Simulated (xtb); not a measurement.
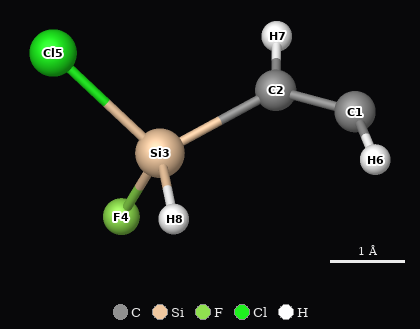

Figure 1. The structure (ball-and-stick view, seen at a tilt; atoms are numbered from 1 in the order of the input).

Energy and gradient calculation, with input and output: C2H3ClFSi

The run: energy and gradient calculation of C2H3ClFSi, multiplicity 2, SMILES [CH]=C[SiH](F)Cl. Method and program: GFN0-xTB (xtb 6.7.1).

The geometry comes from this level: PBE0-D4/def2-TZVP.

Input (mol.xyz):
```
8
start
C     -1.10180000    -0.70130000    -1.26650000
C     -0.00520000    -0.82240000    -0.57000000
Si     0.46270000     0.54200000     0.58660000
F      1.85230000     1.18170000     0.14940000
Cl     0.71100000    -0.18180000     2.47890000
H     -1.89410000     0.02720000    -1.37930000
H      0.62540000    -1.70840000    -0.65570000
H     -0.55820000     1.60580000     0.60080000
```

Launch command:
```bash
xtb mol.xyz --json -c 0 -u 1 --gfn 0 --grad --parallel 1 > out.txt
```

Log:
```
* xtb version 6.7.1
   ID    Z sym.   atoms
    1    6 C      1, 2
    2   14 Si     3
    3    9 F      4
    4   17 Cl     5
    5    1 H      6-8

           -------------------------------------------------
          |                Calculation Setup                |
           -------------------------------------------------

          program call               : xtb mol.xyz --json -c 0 -u 1 --gfn 0 --grad --parallel 1
          coordinate file            : mol.xyz
          omp threads                :                     1

           -------------------------------------------------
          |                 G F N 0 - x T B                 |
           -------------------------------------------------

      * Hamiltonian:
        H0-scaling (s, p, d)           2.000000    2.486800    2.270000
        zeta-weighting                 1.000000
      * Dispersion:
        s8                             2.850000
        a1                             0.800000
        a2                             4.600000
        s9                             0.000000
      * Repulsion:
        kExp                           1.500000
        rExp                           1.000000
      * Coulomb:
        alpha                          0.000000
        third order                    atomic
        anisotropic                    false
      * Polar bond correction:
        rad-shift                      0.053700
        strength                      -0.012900
        en-exp                         3.484700
        en-scale                       0.509700

          ...................................................
          :                      SETUP                      :
          :.................................................:
          :  # basis functions                  38          :
          :  # atomic orbitals                  36          :
          :  # shells                           18          :
          :  # electrons                        29          :
          :  electronic temp.          300.0000000     K    :
          :  accuracy                    1.0000000          :
          :  -> integral cutoff          0.2500000E+02      :
          :  -> integral neglect         0.1000000E-07      :
          ...................................................
  Checking positiv definite overlap ...  done.

         #    Occupation            Energy/Eh            Energy/eV
      -------------------------------------------------------------
         1        2.0000           -0.9717584             -26.4429
       ...           ...                  ...                  ...
         9        2.0000           -0.4625521             -12.5867
        10        2.0000           -0.4567002             -12.4274
        11        2.0000           -0.4518351             -12.2951
        12        2.0000           -0.4474157             -12.1748
        13        2.0000           -0.4431557             -12.0589
        14        2.0000           -0.4410443             -12.0014
        15        1.0000           -0.3566894              -9.7060 (HOMO)
        16                         -0.2695301              -7.3343 (LUMO)
        17                         -0.2122198              -5.7748
        18                         -0.1893261              -5.1518
        19                         -0.1807039              -4.9172
        20                         -0.1347860              -3.6677
       ...                                ...                  ...
        36                          0.8349903              22.7212
      -------------------------------------------------------------
                  HL-Gap            0.0871593 Eh            2.3717 eV
             Fermi-level            0.0000000 Eh            0.0000 eV

 EHT (total)                   0 d,  0 h,  0 min,  0.003 sec
 EHT setup                      ...        0 min,  0.000 sec (  1.668%)
 Coordination number            ...        0 min,  0.000 sec (  0.654%)
 EEQ model density              ...        0 min,  0.000 sec (  0.901%)
 D4 Dispersion                  ...        0 min,  0.000 sec (  2.535%)
 Integral evaluation            ...        0 min,  0.001 sec ( 33.674%)
 Cholesky factorization         ...        0 min,  0.000 sec (  1.666%)
 Zeroth order Hamiltonian       ...        0 min,  0.000 sec ( 13.574%)
 Gradient calculation           ...        0 min,  0.001 sec ( 41.309%)

         :::::::::::::::::::::::::::::::::::::::::::::::::::::
         ::                     SUMMARY                     ::
         :::::::::::::::::::::::::::::::::::::::::::::::::::::
         :: total energy             -15.815465174820 Eh    ::
         :: gradient norm              0.054562910959 Eh/a0 ::
         :: HOMO-LUMO gap              2.371724850227 eV    ::
         ::.................................................::
         :: H0 energy                -15.867761542772 Eh    ::
         :: repulsion energy           0.155869222681 Eh    ::
         :: electrostat energy        -0.101374403038 Eh    ::
         :: -> Gsolv                   0.000000000000 Eh    ::
         ::    -> Gsasa                0.000000000000 Eh    ::
         ::    -> Gshift               0.000000000000 Eh    ::
         :: dispersion energy         -0.002198451691 Eh    ::
         :: short-range corr.         -0.000000000000 Eh    ::
         :: add. restraining           0.000000000000 Eh    ::
         :: total charge              -0.000000000000 e     ::
         :::::::::::::::::::::::::::::::::::::::::::::::::::::

           -------------------------------------------------
          |                Property Printout                |
           -------------------------------------------------

    * Orbital Energies and Occupations

         #    Occupation            Energy/Eh            Energy/eV
      -------------------------------------------------------------
         1        2.0000           -0.9717584             -26.4429
       ...           ...                  ...                  ...
         3        2.0000           -0.6369586             -17.3325
         4        2.0000           -0.5924302             -16.1208
         5        2.0000           -0.5569685             -15.1559
         6        2.0000           -0.5212857             -14.1849
         7        2.0000           -0.4783294             -13.0160
         8        2.0000           -0.4724641             -12.8564
         9        2.0000           -0.4625521             -12.5867
        10        2.0000           -0.4567002             -12.4274
        11        2.0000           -0.4518351             -12.2951
        12        2.0000           -0.4474157             -12.1748
        13        2.0000           -0.4431557             -12.0589
        14        2.0000           -0.4410443             -12.0014
        15        1.0000           -0.3566894              -9.7060 (HOMO)
        16                         -0.2695301              -7.3343 (LUMO)
        17                         -0.2122198              -5.7748
        18                         -0.1893261              -5.1518
        19                         -0.1807039              -4.9172
        20                         -0.1347860              -3.6677
        21                         -0.1039725              -2.8292
        22                         -0.0876264              -2.3844
        23                         -0.0676173              -1.8400
        24                         -0.0659518              -1.7946
        25                         -0.0583760              -1.5885
        26                         -0.0576665              -1.5692
       ...                                ...                  ...
        36                          0.8349903              22.7212
      -------------------------------------------------------------
                  HL-Gap            0.0871593 Eh            2.3717 eV
             Fermi-level            0.0000000 Eh            0.0000 eV

     #   Z          covCN         q      C6AA      α(0)
     1   6 C        1.965    -0.181    36.890     9.797
     2   6 C        2.786    -0.257    36.888     9.917
     3  14 Si       3.363     0.634   143.700    23.009
     4   9 F        0.705    -0.268    12.023     3.995
     5  17 Cl       0.803    -0.250   104.941    15.658
     6   1 H        0.925     0.173     1.246     1.746
     7   1 H        0.924     0.192     1.140     1.670
     8   1 H        0.915    -0.043     3.930     3.101

 Mol. C6AA /au·bohr⁶  :       1735.605713
 Mol. C8AA /au·bohr⁸  :      67412.077924
 Mol. α(0) /au        :         68.892872

Wiberg/Mayer (AO) data.
largest (>0.10) Wiberg bond orders for each atom

 ---------------------------------------------------------------------------
     #   Z sym  total        # sym  WBO       # sym  WBO       # sym  WBO
 ---------------------------------------------------------------------------
     1   6 C    3.399 --     2 C    2.174     6 H    0.978     3 Si   0.176
     2   6 C    3.932 --     1 C    2.174     7 H    0.935     3 Si   0.783
     3  14 Si   3.980 --     4 F    1.058     5 Cl   1.051     8 H    0.883
                             2 C    0.783     1 C    0.176
     4   9 F    1.117 --     3 Si   1.058
     5  17 Cl   1.127 --     3 Si   1.051
     6   1 H    1.001 --     1 C    0.978
     7   1 H    1.001 --     2 C    0.935
     8   1 H    0.925 --     3 Si   0.883
 ---------------------------------------------------------------------------

Topologies differ in total number of bonds
Writing topology from bond orders to xtbtopo.mol

 dipole moment from electron density (au)
     X       Y       Z
  -0.1417   0.0499   0.1188  total (Debye):    0.487

           -------------------------------------------------
          | TOTAL ENERGY              -15.815465174820 Eh   |
          | GRADIENT NORM               0.054562910959 Eh/α |
          | HOMO-LUMO GAP               2.371724850227 eV   |
           -------------------------------------------------

------------------------------------------------------------------------
------------------------------------------------------------------------
 total:
 *  cpu-time:     0 d,  0 h,  0 min,  0.011 sec
 * ratio c/w:     1.000 speedup
 SCF:
 *  cpu-time:     0 d,  0 h,  0 min,  0.003 sec
 * ratio c/w:     1.000 speedup
```

Results in brief:

- outcome: converged
- electrons treated: 29
- total energy: −15.815465 hartree
- dispersion energy: −0.002198 hartree
- basis functions: 38
- largest force: 1.840 eV/Å
- dipole moment: 0.49 D
- hardware: 1 thread of Intel Xeon @ 2.90GHz (Ice Lake), 16 GiB of memory available, shared host
- peak memory: 0.069 GiB
